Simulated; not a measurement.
GeH5SClO2: molecular dynamics (part 1 of 4)

System: GeH5SClO2.
Method: RKS revPBE-D4/def2-SVP.

It belongs to a series of runs on one base structure; here: dynamics from the highest image of the converged band.

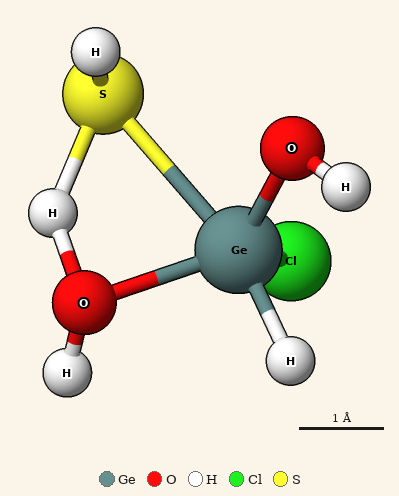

The starting structure (ball-and-stick view, seen at a tilt). Sticks mark near contacts.

The input:
```yaml
crystal:
  periodic: [false, false, false]
  atoms:
    - { symbol: Ge, position_ang: [0.154746, 0.144761, 0.08253] }
    - { symbol: O, position_ang: [-0.0968, 0.072495, 2.04674] }
    - { symbol: H, position_ang: [-1.020703, -0.118286, 2.314543] }
    - { symbol: O, position_ang: [1.847686, -0.024485, -0.529857] }
    - { symbol: H, position_ang: [1.924302, -0.918301, -0.92248] }
    - { symbol: Cl, position_ang: [-1.416733, 1.294228, -0.959032] }
    - { symbol: H, position_ang: [-0.417901, -1.299059, -0.121061] }
    - { symbol: S, position_ang: [0.986166, 2.370382, 1.091907] }
    - { symbol: H, position_ang: [2.230387, 1.876764, 1.350854] }
    - { symbol: H, position_ang: [0.28375, 1.278703, 2.063753] }
basis:
  gaussian: { orbitals: def2-SVP }
hamiltonian:
  xc: revpbe
  dispersion: d4
md:
  timestep: 0.5
  n_steps: 200
  ensemble: nve
  temperature: 300.0
  initial_velocities: maxwell_boltzmann
  seed: 6151
```

Machine: 4 threads of Intel Xeon (Granite Rapids), 32 GiB of memory available, shared host.

Run as:
```bash
dft run input.yaml --threads 4 --pin off --max-ram 5120MiB --backend cpu --events-out ev --progress --plain --runs-dir out
```

The program's output:
```
Engine: dft, x86_64-unknown-linux-gnu
Functional definition: revPBE
  parameter kappa = 1.245
  parameter beta = 0.06672455060314922
  exchange = pbe_x(kappa = kappa, mu = beta*pi^2/3)
  correlation = pbe_c(beta = beta)
1327 factors; their error is unknown
mean field evaluation 1: about -84016.1286 eV, gradient 7.4e1 eV
mean field evaluation 2: about -83944.7569 eV, gradient 1.9e2 eV
mean field evaluation 4: about -84025.0860 eV, gradient 1.5e1 eV
mean field evaluation 8: about -84025.6199 eV, gradient 1.6e-1 eV
mean field evaluation 16: about -84025.5470 eV, gradient 1.0e-3 eV
mean field -84025.54701457 eV, -3087.8818982241 hartree, gradient 7.2e-5 eV, S^2 0.000000; 0 other end points of the search recorded, 0 dependent functions left out
the calculation of the forces begins
reference -84025.54705672 eV, -3087.8818997730 hartree; 43, 43 occupied and 78, 78 virtual orbitals, 1327 factors
md step     0: t =     0.00 fs  T =   300.0 K  F+E_penalty+E_count = -84026.28846031 eV  E_kin = 0.310224 eV  conserved = -84025.97823632 eV  (28 SCF iters)
these checks for a lower state are left out or cut short: starts, cluster_reference, orbital_swaps, neighbouring_geometries, increment
1327 factors; their error is unknown
mean field -84025.54078713 eV, -3087.8816693699 hartree, gradient 2.4e-5 eV, S^2 0.000000; 0 other end points of the search recorded, 0 dependent functions left out
the calculation of the forces begins
reference -84025.54082911 eV, -3087.8816709126 hartree; 43, 43 occupied and 78, 78 virtual orbitals, 1327 factors
md step     1: t =     0.50 fs  T =   293.5 K  F+E_penalty+E_count = -84026.28161945 eV  E_kin = 0.303473 eV  conserved = -84025.97814608 eV  (29 SCF iters, 3 dispersion substeps)
[... from here on the SCF iterations and repeated set-up lines of each step are left out, up to the last step ...]
md step     2: t =     1.00 fs  T =   276.1 K  F+E_penalty+E_count = -84026.26320436 eV  E_kin = 0.285503 eV  conserved = -84025.97770105 eV  (30 SCF iters, 3 dispersion substeps)
md step     3: t =     1.50 fs  T =   254.6 K  F+E_penalty+E_count = -84026.24037824 eV  E_kin = 0.263279 eV  conserved = -84025.97709918 eV  (30 SCF iters, 3 dispersion substeps)
md step     4: t =     2.00 fs  T =   237.6 K  F+E_penalty+E_count = -84026.22245743 eV  E_kin = 0.245746 eV  conserved = -84025.97671120 eV  (30 SCF iters, 3 dispersion substeps)
md step     5: t =     2.50 fs  T =   230.7 K  F+E_penalty+E_count = -84026.21536313 eV  E_kin = 0.238567 eV  conserved = -84025.97679652 eV  (31 SCF iters, 3 dispersion substeps)
md step     6: t =     3.00 fs  T =   232.6 K  F+E_penalty+E_count = -84026.21783980 eV  E_kin = 0.240578 eV  conserved = -84025.97726179 eV  (30 SCF iters, 3 dispersion substeps)
md step     7: t =     3.50 fs  T =   237.0 K  F+E_penalty+E_count = -84026.22281674 eV  E_kin = 0.245065 eV  conserved = -84025.97775173 eV  (30 SCF iters, 3 dispersion substeps)
md step     8: t =     4.00 fs  T =   236.6 K  F+E_penalty+E_count = -84026.22259214 eV  E_kin = 0.244621 eV  conserved = -84025.97797134 eV  (30 SCF iters, 3 dispersion substeps)
md step     9: t =     4.50 fs  T =   227.8 K  F+E_penalty+E_count = -84026.21338252 eV  E_kin = 0.235526 eV  conserved = -84025.97785662 eV  (31 SCF iters, 3 dispersion substeps)
md step    10: t =     5.00 fs  T =   211.8 K  F+E_penalty+E_count = -84026.19652814 eV  E_kin = 0.219003 eV  conserved = -84025.97752512 eV  (31 SCF iters, 3 dispersion substeps)
md step    11: t =     5.50 fs  T =   193.2 K  F+E_penalty+E_count = -84026.17688125 eV  E_kin = 0.199738 eV  conserved = -84025.97714326 eV  (31 SCF iters, 3 dispersion substeps)
md step    12: t =     6.00 fs  T =   177.4 K  F+E_penalty+E_count = -84026.16027687 eV  E_kin = 0.183437 eV  conserved = -84025.97683986 eV  (32 SCF iters, 3 dispersion substeps)
md step    13: t =     6.50 fs  T =   169.0 K  F+E_penalty+E_count = -84026.15144320 eV  E_kin = 0.174752 eV  conserved = -84025.97669135 eV  (31 SCF iters, 3 dispersion substeps)
md step    14: t =     7.00 fs  T =   170.2 K  F+E_penalty+E_count = -84026.15273962 eV  E_kin = 0.176014 eV  conserved = -84025.97672524 eV  (30 SCF iters, 3 dispersion substeps)
md step    15: t =     7.50 fs  T =   180.6 K  F+E_penalty+E_count = -84026.16365232 eV  E_kin = 0.186716 eV  conserved = -84025.97693650 eV  (30 SCF iters, 3 dispersion substeps)
md step    16: t =     8.00 fs  T =   196.9 K  F+E_penalty+E_count = -84026.18088418 eV  E_kin = 0.203599 eV  conserved = -84025.97728516 eV  (32 SCF iters, 3 dispersion substeps)
md step    17: t =     8.50 fs  T =   214.1 K  F+E_penalty+E_count = -84026.19906123 eV  E_kin = 0.221377 eV  conserved = -84025.97768386 eV  (30 SCF iters, 3 dispersion substeps)
md step    18: t =     9.00 fs  T =   226.5 K  F+E_penalty+E_count = -84026.21220414 eV  E_kin = 0.234213 eV  conserved = -84025.97799126 eV  (31 SCF iters, 3 dispersion substeps)
md step    19: t =     9.50 fs  T =   230.1 K  F+E_penalty+E_count = -84026.21598209 eV  E_kin = 0.237938 eV  conserved = -84025.97804409 eV  (30 SCF iters, 3 dispersion substeps)
md step    20: t =    10.00 fs  T =   224.7 K  F+E_penalty+E_count = -84026.21015763 eV  E_kin = 0.232401 eV  conserved = -84025.97775650 eV  (30 SCF iters, 3 dispersion substeps)
md step    21: t =    10.50 fs  T =   215.1 K  F+E_penalty+E_count = -84026.19969574 eV  E_kin = 0.222453 eV  conserved = -84025.97724312 eV  (30 SCF iters, 3 dispersion substeps)
md step    22: t =    11.00 fs  T =   208.9 K  F+E_penalty+E_count = -84026.19280869 eV  E_kin = 0.215984 eV  conserved = -84025.97682455 eV  (30 SCF iters, 3 dispersion substeps)
md step    23: t =    11.50 fs  T =   212.1 K  F+E_penalty+E_count = -84026.19608934 eV  E_kin = 0.219288 eV  conserved = -84025.97680119 eV  (30 SCF iters, 3 dispersion substeps)
md step    24: t =    12.00 fs  T =   225.2 K  F+E_penalty+E_count = -84026.21009164 eV  E_kin = 0.232917 eV  conserved = -84025.97717448 eV  (30 SCF iters, 3 dispersion substeps)
md step    25: t =    12.50 fs  T =   243.3 K  F+E_penalty+E_count = -84026.22928757 eV  E_kin = 0.251641 eV  conserved = -84025.97764610 eV  (30 SCF iters, 3 dispersion substeps)
md step    26: t =    13.00 fs  T =   259.6 K  F+E_penalty+E_count = -84026.24639753 eV  E_kin = 0.268492 eV  conserved = -84025.97790527 eV  (30 SCF iters, 3 dispersion substeps)
md step    27: t =    13.50 fs  T =   270.0 K  F+E_penalty+E_count = -84026.25707343 eV  E_kin = 0.279213 eV  conserved = -84025.97786071 eV  (31 SCF iters, 3 dispersion substeps)
md step    28: t =    14.00 fs  T =   274.5 K  F+E_penalty+E_count = -84026.26150103 eV  E_kin = 0.283875 eV  conserved = -84025.97762630 eV  (30 SCF iters, 3 dispersion substeps)
md step    29: t =    14.50 fs  T =   276.1 K  F+E_penalty+E_count = -84026.26291913 eV  E_kin = 0.285549 eV  conserved = -84025.97737059 eV  (31 SCF iters, 3 dispersion substeps)
md step    30: t =    15.00 fs  T =   278.4 K  F+E_penalty+E_count = -84026.26513547 eV  E_kin = 0.287931 eV  conserved = -84025.97720471 eV  (30 SCF iters, 3 dispersion substeps)
md step    31: t =    15.50 fs  T =   283.9 K  F+E_penalty+E_count = -84026.27074769 eV  E_kin = 0.293585 eV  conserved = -84025.97716234 eV  (30 SCF iters, 3 dispersion substeps)
md step    32: t =    16.00 fs  T =   293.3 K  F+E_penalty+E_count = -84026.28048394 eV  E_kin = 0.303250 eV  conserved = -84025.97723401 eV  (31 SCF iters, 3 dispersion substeps)
md step    33: t =    16.50 fs  T =   305.4 K  F+E_penalty+E_count = -84026.29324779 eV  E_kin = 0.315847 eV  conserved = -84025.97740072 eV  (31 SCF iters, 3 dispersion substeps)
md step    34: t =    17.00 fs  T =   317.9 K  F+E_penalty+E_count = -84026.30640400 eV  E_kin = 0.328764 eV  conserved = -84025.97763954 eV  (31 SCF iters, 3 dispersion substeps)
md step    35: t =    17.50 fs  T =   327.2 K  F+E_penalty+E_count = -84026.31622065 eV  E_kin = 0.338320 eV  conserved = -84025.97790112 eV  (31 SCF iters, 3 dispersion substeps)
md step    36: t =    18.00 fs  T =   329.4 K  F+E_penalty+E_count = -84026.31875223 eV  E_kin = 0.340665 eV  conserved = -84025.97808701 eV  (30 SCF iters, 3 dispersion substeps)
md step    37: t =    18.50 fs  T =   322.4 K  F+E_penalty+E_count = -84026.31145404 eV  E_kin = 0.333397 eV  conserved = -84025.97805734 eV  (30 SCF iters, 3 dispersion substeps)
md step    38: t =    19.00 fs  T =   307.1 K  F+E_penalty+E_count = -84026.29529298 eV  E_kin = 0.317581 eV  conserved = -84025.97771159 eV  (30 SCF iters, 3 dispersion substeps)
md step    39: t =    19.50 fs  T =   289.1 K  F+E_penalty+E_count = -84026.27608066 eV  E_kin = 0.298957 eV  conserved = -84025.97712374 eV  (31 SCF iters, 3 dispersion substeps)
md step    40: t =    20.00 fs  T =   277.0 K  F+E_penalty+E_count = -84026.26309123 eV  E_kin = 0.286486 eV  conserved = -84025.97660499 eV  (31 SCF iters, 3 dispersion substeps)
md step    41: t =    20.50 fs  T =   278.3 K  F+E_penalty+E_count = -84026.26428713 eV  E_kin = 0.287763 eV  conserved = -84025.97652441 eV  (30 SCF iters, 3 dispersion substeps)
md step    42: t =    21.00 fs  T =   293.9 K  F+E_penalty+E_count = -84026.28086012 eV  E_kin = 0.303867 eV  conserved = -84025.97699353 eV  (29 SCF iters, 3 dispersion substeps)
md step    43: t =    21.50 fs  T =   317.1 K  F+E_penalty+E_count = -84026.30566718 eV  E_kin = 0.327926 eV  conserved = -84025.97774128 eV  (30 SCF iters, 3 dispersion substeps)
md step    44: t =    22.00 fs  T =   337.4 K  F+E_penalty+E_count = -84026.32724003 eV  E_kin = 0.348892 eV  conserved = -84025.97834824 eV  (31 SCF iters, 3 dispersion substeps)
md step    45: t =    22.50 fs  T =   345.8 K  F+E_penalty+E_count = -84026.33611074 eV  E_kin = 0.357569 eV  conserved = -84025.97854126 eV  (30 SCF iters, 3 dispersion substeps)
md step    46: t =    23.00 fs  T =   339.3 K  F+E_penalty+E_count = -84026.32913437 eV  E_kin = 0.350850 eV  conserved = -84025.97828435 eV  (30 SCF iters, 3 dispersion substeps)
md step    47: t =    23.50 fs  T =   321.6 K  F+E_penalty+E_count = -84026.31022380 eV  E_kin = 0.332513 eV  conserved = -84025.97771050 eV  (29 SCF iters, 3 dispersion substeps)
md step    48: t =    24.00 fs  T =   301.0 K  F+E_penalty+E_count = -84026.28829305 eV  E_kin = 0.311238 eV  conserved = -84025.97705502 eV  (30 SCF iters, 3 dispersion substeps)
md step    49: t =    24.50 fs  T =   287.2 K  F+E_penalty+E_count = -84026.27355745 eV  E_kin = 0.296974 eV  conserved = -84025.97658345 eV  (30 SCF iters, 3 dispersion substeps)
md step    50: t =    25.00 fs  T =   287.1 K  F+E_penalty+E_count = -84026.27334881 eV  E_kin = 0.296851 eV  conserved = -84025.97649767 eV  (30 SCF iters, 3 dispersion substeps)
md step    51: t =    25.50 fs  T =   301.9 K  F+E_penalty+E_count = -84026.28900407 eV  E_kin = 0.312175 eV  conserved = -84025.97682917 eV  (30 SCF iters, 3 dispersion substeps)
md step    52: t =    26.00 fs  T =   326.8 K  F+E_penalty+E_count = -84026.31537871 eV  E_kin = 0.337954 eV  conserved = -84025.97742514 eV  (30 SCF iters, 3 dispersion substeps)
md step    53: t =    26.50 fs  T =   353.1 K  F+E_penalty+E_count = -84026.34317130 eV  E_kin = 0.365127 eV  conserved = -84025.97804471 eV  (30 SCF iters, 3 dispersion substeps)
md step    54: t =    27.00 fs  T =   371.6 K  F+E_penalty+E_count = -84026.36268486 eV  E_kin = 0.384221 eV  conserved = -84025.97846417 eV  (29 SCF iters, 3 dispersion substeps)
md step    55: t =    27.50 fs  T =   376.1 K  F+E_penalty+E_count = -84026.36743722 eV  E_kin = 0.388919 eV  conserved = -84025.97851851 eV  (29 SCF iters, 3 dispersion substeps)
md step    56: t =    28.00 fs  T =   366.2 K  F+E_penalty+E_count = -84026.35680174 eV  E_kin = 0.378667 eV  conserved = -84025.97813470 eV  (29 SCF iters, 3 dispersion substeps)
md step    57: t =    28.50 fs  T =   347.8 K  F+E_penalty+E_count = -84026.33703477 eV  E_kin = 0.359625 eV  conserved = -84025.97740975 eV  (30 SCF iters, 3 dispersion substeps)
md step    58: t =    29.00 fs  T =   331.6 K  F+E_penalty+E_count = -84026.31953126 eV  E_kin = 0.342861 eV  conserved = -84025.97667000 eV  (30 SCF iters, 3 dispersion substeps)
md step    59: t =    29.50 fs  T =   328.2 K  F+E_penalty+E_count = -84026.31571181 eV  E_kin = 0.339380 eV  conserved = -84025.97633134 eV  (30 SCF iters, 3 dispersion substeps)
md step    60: t =    30.00 fs  T =   342.5 K  F+E_penalty+E_count = -84026.33079570 eV  E_kin = 0.354214 eV  conserved = -84025.97658208 eV  (31 SCF iters, 3 dispersion substeps)
md step    61: t =    30.50 fs  T =   371.1 K  F+E_penalty+E_count = -84026.36101847 eV  E_kin = 0.383799 eV  conserved = -84025.97721971 eV  (30 SCF iters, 3 dispersion substeps)
md step    62: t =    31.00 fs  T =   404.9 K  F+E_penalty+E_count = -84026.39655781 eV  E_kin = 0.418704 eV  conserved = -84025.97785368 eV  (29 SCF iters, 3 dispersion substeps)
md step    63: t =    31.50 fs  T =   434.3 K  F+E_penalty+E_count = -84026.42734655 eV  E_kin = 0.449127 eV  conserved = -84025.97821935 eV  (29 SCF iters, 3 dispersion substeps)
md step    64: t =    32.00 fs  T =   453.5 K  F+E_penalty+E_count = -84026.44725939 eV  E_kin = 0.468981 eV  conserved = -84025.97827876 eV  (31 SCF iters, 3 dispersion substeps)
md step    65: t =    32.50 fs  T =   461.2 K  F+E_penalty+E_count = -84026.45499516 eV  E_kin = 0.476880 eV  conserved = -84025.97811545 eV  (29 SCF iters, 3 dispersion substeps)
md step    66: t =    33.00 fs  T =   459.5 K  F+E_penalty+E_count = -84026.45297557 eV  E_kin = 0.475161 eV  conserved = -84025.97781454 eV  (29 SCF iters, 3 dispersion substeps)
md step    67: t =    33.50 fs  T =   453.1 K  F+E_penalty+E_count = -84026.44599072 eV  E_kin = 0.468554 eV  conserved = -84025.97743688 eV  (28 SCF iters, 3 dispersion substeps)
md step    68: t =    34.00 fs  T =   447.7 K  F+E_penalty+E_count = -84026.44006512 eV  E_kin = 0.462998 eV  conserved = -84025.97706730 eV  (28 SCF iters, 3 dispersion substeps)
md step    69: t =    34.50 fs  T =   448.8 K  F+E_penalty+E_count = -84026.44096155 eV  E_kin = 0.464110 eV  conserved = -84025.97685136 eV  (28 SCF iters, 3 dispersion substeps)
md step    70: t =    35.00 fs  T =   459.3 K  F+E_penalty+E_count = -84026.45191455 eV  E_kin = 0.474974 eV  conserved = -84025.97694016 eV  (29 SCF iters, 3 dispersion substeps)
md step    71: t =    35.50 fs  T =   477.8 K  F+E_penalty+E_count = -84026.47144120 eV  E_kin = 0.494076 eV  conserved = -84025.97736508 eV  (28 SCF iters, 3 dispersion substeps)
md step    72: t =    36.00 fs  T =   498.1 K  F+E_penalty+E_count = -84026.49302964 eV  E_kin = 0.515074 eV  conserved = -84025.97795612 eV  (30 SCF iters, 3 dispersion substeps)
md step    73: t =    36.50 fs  T =   512.0 K  F+E_penalty+E_count = -84026.50781678 eV  E_kin = 0.529415 eV  conserved = -84025.97840217 eV  (29 SCF iters, 3 dispersion substeps)
md step    74: t =    37.00 fs  T =   513.4 K  F+E_penalty+E_count = -84026.50932241 eV  E_kin = 0.530904 eV  conserved = -84025.97841852 eV  (30 SCF iters, 3 dispersion substeps)
md step    75: t =    37.50 fs  T =   502.6 K  F+E_penalty+E_count = -84026.49763546 eV  E_kin = 0.519689 eV  conserved = -84025.97794664 eV  (30 SCF iters, 3 dispersion substeps)
md step    76: t =    38.00 fs  T =   486.3 K  F+E_penalty+E_count = -84026.48015961 eV  E_kin = 0.502918 eV  conserved = -84025.97724204 eV  (29 SCF iters, 3 dispersion substeps)
md step    77: t =    38.50 fs  T =   474.7 K  F+E_penalty+E_count = -84026.46767227 eV  E_kin = 0.490929 eV  conserved = -84025.97674369 eV  (30 SCF iters, 3 dispersion substeps)
md step    78: t =    39.00 fs  T =   474.9 K  F+E_penalty+E_count = -84026.46778061 eV  E_kin = 0.491040 eV  conserved = -84025.97674013 eV  (30 SCF iters, 3 dispersion substeps)
md step    79: t =    39.50 fs  T =   486.9 K  F+E_penalty+E_count = -84026.48064364 eV  E_kin = 0.503506 eV  conserved = -84025.97713775 eV  (31 SCF iters, 3 dispersion substeps)
md step    80: t =    40.00 fs  T =   505.4 K  F+E_penalty+E_count = -84026.50024123 eV  E_kin = 0.522647 eV  conserved = -84025.97759387 eV  (30 SCF iters, 3 dispersion substeps)
md step    81: t =    40.50 fs  T =   523.7 K  F+E_penalty+E_count = -84026.51935329 eV  E_kin = 0.541509 eV  conserved = -84025.97784418 eV  (29 SCF iters, 3 dispersion substeps)
md step    82: t =    41.00 fs  T =   537.5 K  F+E_penalty+E_count = -84026.53366230 eV  E_kin = 0.555812 eV  conserved = -84025.97784984 eV  (30 SCF iters, 3 dispersion substeps)
md step    83: t =    41.50 fs  T =   546.2 K  F+E_penalty+E_count = -84026.54258295 eV  E_kin = 0.564856 eV  conserved = -84025.97772727 eV  (31 SCF iters, 3 dispersion substeps)
md step    84: t =    42.00 fs  T =   551.3 K  F+E_penalty+E_count = -84026.54768908 eV  E_kin = 0.570083 eV  conserved = -84025.97760627 eV  (30 SCF iters, 3 dispersion substeps)
md step    85: t =    42.50 fs  T =   554.4 K  F+E_penalty+E_count = -84026.55079022 eV  E_kin = 0.573245 eV  conserved = -84025.97754508 eV  (30 SCF iters, 3 dispersion substeps)
md step    86: t =    43.00 fs  T =   556.5 K  F+E_penalty+E_count = -84026.55297760 eV  E_kin = 0.575453 eV  conserved = -84025.97752417 eV  (29 SCF iters, 3 dispersion substeps)
md step    87: t =    43.50 fs  T =   558.3 K  F+E_penalty+E_count = -84026.55480480 eV  E_kin = 0.577311 eV  conserved = -84025.97749360 eV  (30 SCF iters, 3 dispersion substeps)
md step    88: t =    44.00 fs  T =   560.4 K  F+E_penalty+E_count = -84026.55693433 eV  E_kin = 0.579496 eV  conserved = -84025.97743842 eV  (30 SCF iters, 3 dispersion substeps)
md step    89: t =    44.50 fs  T =   563.7 K  F+E_penalty+E_count = -84026.56028270 eV  E_kin = 0.582864 eV  conserved = -84025.97741870 eV  (30 SCF iters, 3 dispersion substeps)
md step    90: t =    45.00 fs  T =   568.3 K  F+E_penalty+E_count = -84026.56515146 eV  E_kin = 0.587630 eV  conserved = -84025.97752096 eV  (31 SCF iters, 3 dispersion substeps)
md step    91: t =    45.50 fs  T =   572.8 K  F+E_penalty+E_count = -84026.57008728 eV  E_kin = 0.592353 eV  conserved = -84025.97773460 eV  (29 SCF iters, 3 dispersion substeps)
md step    92: t =    46.00 fs  T =   574.7 K  F+E_penalty+E_count = -84026.57218519 eV  E_kin = 0.594297 eV  conserved = -84025.97788861 eV  (30 SCF iters, 3 dispersion substeps)
md step    93: t =    46.50 fs  T =   572.3 K  F+E_penalty+E_count = -84026.56959485 eV  E_kin = 0.591814 eV  conserved = -84025.97778096 eV  (29 SCF iters, 3 dispersion substeps)
md step    94: t =    47.00 fs  T =   567.5 K  F+E_penalty+E_count = -84026.56428076 eV  E_kin = 0.586859 eV  conserved = -84025.97742162 eV  (30 SCF iters, 3 dispersion substeps)
md step    95: t =    47.50 fs  T =   565.3 K  F+E_penalty+E_count = -84026.56167366 eV  E_kin = 0.584576 eV  conserved = -84025.97709716 eV  (30 SCF iters, 3 dispersion substeps)
md step    96: t =    48.00 fs  T =   570.0 K  F+E_penalty+E_count = -84026.56648187 eV  E_kin = 0.589378 eV  conserved = -84025.97710437 eV  (30 SCF iters, 3 dispersion substeps)
md step    97: t =    48.50 fs  T =   581.2 K  F+E_penalty+E_count = -84026.57845237 eV  E_kin = 0.601015 eV  conserved = -84025.97743738 eV  (29 SCF iters, 3 dispersion substeps)
md step    98: t =    49.00 fs  T =   594.4 K  F+E_penalty+E_count = -84026.59245473 eV  E_kin = 0.614646 eV  conserved = -84025.97780876 eV  (30 SCF iters, 3 dispersion substeps)
md step    99: t =    49.50 fs  T =   604.1 K  F+E_penalty+E_count = -84026.60263813 eV  E_kin = 0.624690 eV  conserved = -84025.97794799 eV  (29 SCF iters, 3 dispersion substeps)
md step   100: t =    50.00 fs  T =   608.0 K  F+E_penalty+E_count = -84026.60649789 eV  E_kin = 0.628692 eV  conserved = -84025.97780550 eV  (29 SCF iters, 3 dispersion substeps)
```

Timing: the revPBE-D4/def2-SVP dynamics run behind this (10 atoms in its input) took 2.3 min of wall time on 4 threads of Intel Xeon 6975P-C (Granite Rapids). The machine was shared with other jobs. The program was a development build.
